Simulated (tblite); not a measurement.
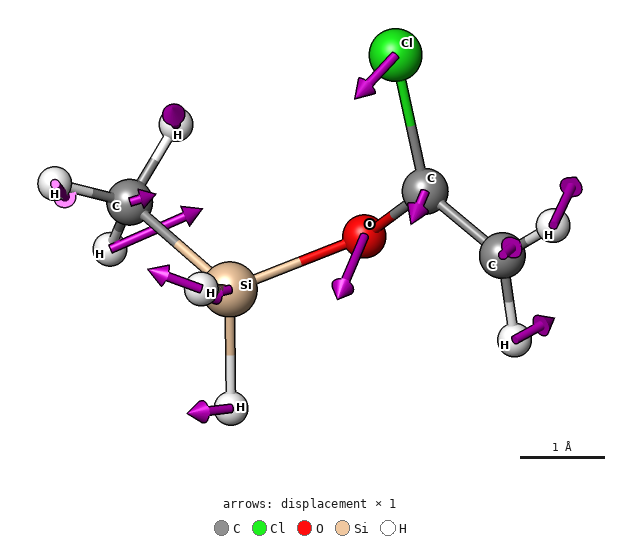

A relaxation of C₃H₇ClOSi. The starting structure is drawn; purple arrows show the displacements, at their true length. The two geometries are superimposed by the best rigid fit.

Style: ball-and-stick. Shown at a tilt.

Level of theory: GFN2-xTB geometry optimisation, gas phase in tblite. 

**Describe the change and its energy.**

The largest move after the best rigid fit is that of an H atom, 1.22 Å. By element the largest moves are H 1.22 Å, O 1.17 Å, Cl 0.77 Å, C 0.51 Å, Si 0.49 Å. Among the contacts that change: Cl–Si 3.645 → 3.208 Å, O–Si 1.758 → 1.652 Å, C–O 1.394 → 1.317 Å, H–Si 1.490 → 1.456 Å. Bond angles that change, for instance: C–O–Si 118.6° → 132.7°, O–Si–H 106.2° → 96.7°, H–Si–H 107.5° → 113.8°. Among other motions, groups turn about C–O by about 85°, O–Si by about 55°, C–Si by about 50°. After 114 geometry steps the energy has fallen by 56.6 kJ/mol. The run took 2.5 s on 1 thread of Intel(R) Xeon(R) Processor @ 2.50GHz (shared host).
